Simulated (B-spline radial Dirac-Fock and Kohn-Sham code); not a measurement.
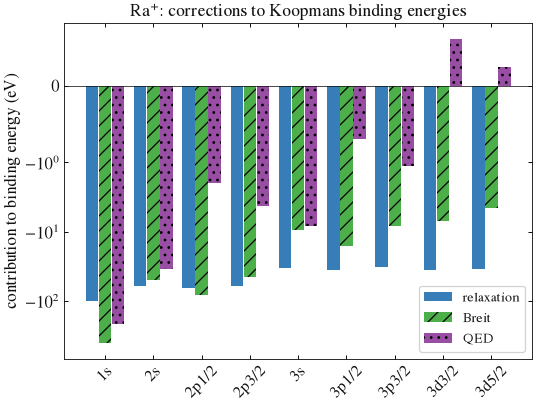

Bars give the relaxation, Breit and QED contributions (eV) to the binding energies of the deepest subshells, counted from the Koopmans value, on an axis that is logarithmic beyond ±1 eV. The figure is for Ra⁺, configuration [Rn] 6d1, which is not the ground configuration. Level of theory: Dirac–Fock ΔSCF (average of configuration, Fermi nucleus, Breit and QED terms, no correlation); calculated with a radial B-spline solver. Open shells are averaged over j.

### For which subshell is the relaxation energy largest in size?

1s, −101 eV.

### How does the QED term of 2p1/2 compare with that of 1s?

−2.0 eV against −219 eV; the QED terms are weighted to the region near the nucleus, where s electrons have the most density.
